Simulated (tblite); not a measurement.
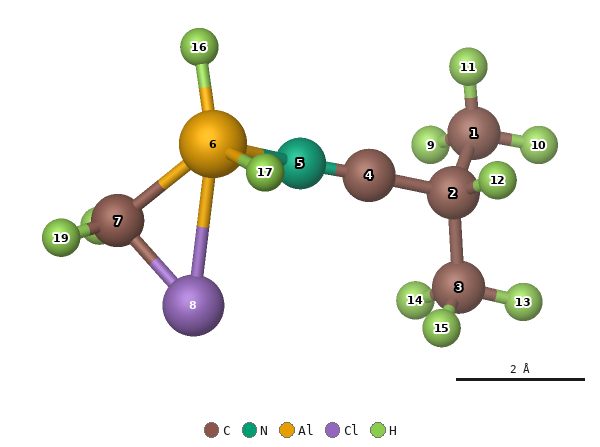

Fig. 1: The structure (ball-and-stick view, seen at a tilt; atoms are numbered from 1 in the order of the input). Sticks mark near contacts.

## Frequency calculation of C5H11AlClN

C5H11AlClN, computed with GFN2-xTB harmonic vibrations, gas phase (tblite 0.8.0).

It belongs to a series of runs on one base structure; here: H on C replaced by CH3.

### Input file
```
{"job": {"kind": "ir", "xc": "GFN2-xTB", "basis": "xTB"}, "charge": 0, "multiplicity": 1}
C     -2.573418     1.092775     0.142559
C     -1.701479     0.098513    -0.634212
C     -2.014850    -1.356118    -0.259086
C     -0.317249     0.355964    -0.370923
N      0.784912     0.534042    -0.108367
Al     2.695908     0.772796    -0.607269
C      3.582956    -0.370677     0.823979
Cl     2.692073    -1.727488     0.033296
H     -2.433246     0.964646     1.213138
H     -3.619375     0.917522    -0.094954
H     -2.322032     2.117361    -0.120269
H     -1.855957     0.240168    -1.710893
H     -3.047549    -1.580580    -0.513740
H     -1.875276    -1.509917     0.808415
H     -1.363140    -2.042257    -0.794290
H      2.802620     2.303588    -0.403205
H      2.646762     0.248774    -2.075739
H      3.271924    -0.387269     1.872311
H      4.636613    -0.662591     0.806951
```

The first line tells a small driver script what to run in tblite; the rest is the geometry in Å.

Run on 1 CPU thread, shared host.

Run as:
```bash
OMP_NUM_THREADS=1 python <driver script> task.json out
```

### Output
```
mode    cm-1     km/mol
  1      -9.6      0.35
  2      11.8      0.47
  3      36.6      2.30
  4      59.7      1.63
  5     110.0      2.32
  6     154.3     11.75
  7     170.9      2.21
  8     179.1      5.66
  9     186.0      1.35
 10     229.0      1.34
 11     325.7      6.73
 12     335.1      6.53
 13     353.5      3.10
 14     376.8      4.55
 15     483.9    124.69
 16     533.9      2.54
 17     540.9      6.45
 18     552.9     26.15
 19     636.7    365.70
 20     661.4    310.53
 21     813.3    417.47
 22     842.0      4.60
 23     948.3      6.05
 24     962.8     24.86
 25     986.4      0.14
 26    1050.8      5.41
 27    1089.5      2.31
 28    1117.8      1.03
 29    1121.6      2.04
 30    1167.4      2.81
 31    1246.3      0.27
 32    1282.4      0.07
 33    1400.4      7.79
 34    1414.0      2.13
 35    1443.0      7.87
 36    1477.1      4.14
 37    1480.7      1.37
 38    1486.5     11.85
 39    1492.1     13.24
 40    1708.1    279.33
 41    1789.6    429.20
 42    2363.6    248.19
 43    2917.6      3.92
 44    2924.1     24.66
 45    2937.4     13.59
 46    3047.6      2.52
 47    3049.2      5.63
 48    3051.8     25.25
 49    3052.8     15.31
 50    3054.5     11.33
 51    3056.1     20.78
```

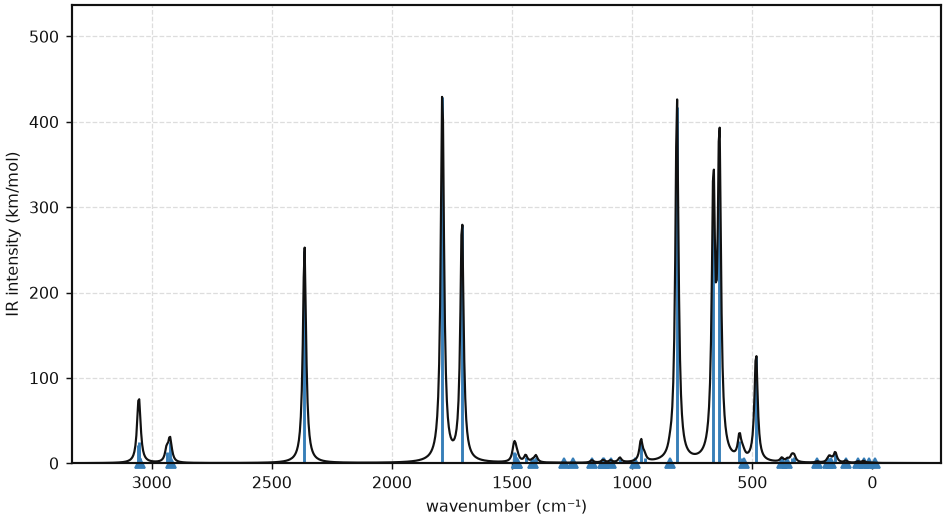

Fig. 2: Harmonic infrared spectrum, unscaled: sticks (degenerate modes added up, dark ones marked on the axis) with a Lorentzian envelope of 16 cm⁻¹ full width, scaled to the tallest stick; imaginary modes are drawn at negative wavenumbers. 51 modes from 10i to 3056 cm⁻¹, 1 imaginary beyond 8i (10i cm⁻¹): not a clean minimum; so soft a mode can be a shallow saddle, an incomplete relaxation or noise of the force constants. The strongest line is at 1790 cm⁻¹ (429 km/mol).

### Results in brief

- outcome: converged
- total energy: −675.9471 eV
- zero-point energy: 88.2230 kcal/mol
- wall time: 0.88 s
- peak memory: 0.18 GiB

Hardware used: one thread of Arm Neoverse V1. The machine was shared with other jobs.
